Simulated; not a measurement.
# Simulated scanning tunnelling microscopy of Pt(210)

Constant-current images of Pt(210), simulated with LDA, 16 × 14 k-points in the plane, at a sample bias of −2 V and +2 V. Heights count from the topmost atom.

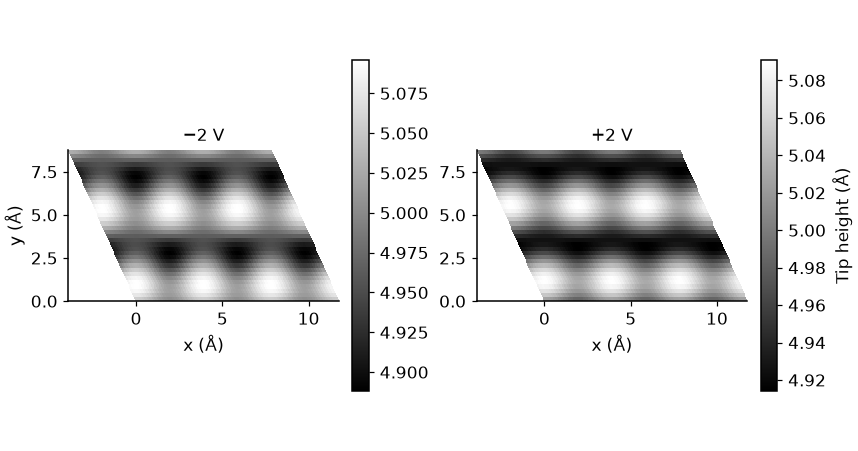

At −2 V, where electrons tunnel out of filled states of the sample, the tip stands highest over a Pt atom of the outermost layer, and its height varies by 0.21 Å. At +2 V, where electrons tunnel into empty states of the sample, the tip stands highest over a Pt atom of the outermost layer, and its height varies by 0.18 Å. Both polarities show the maximum at the same kind of site. The images rest on the density of states at the tip's centre (Tersoff–Hamann), without a real tip's shape or forces.

Measured cost: 3 min on 4 threads of Intel Xeon Platinum 8488C (Sapphire Rapids), shared host (SCF and DOS, LDA, Pt, 11 atoms, k-mesh 16×14×1, cutoff 420 eV).
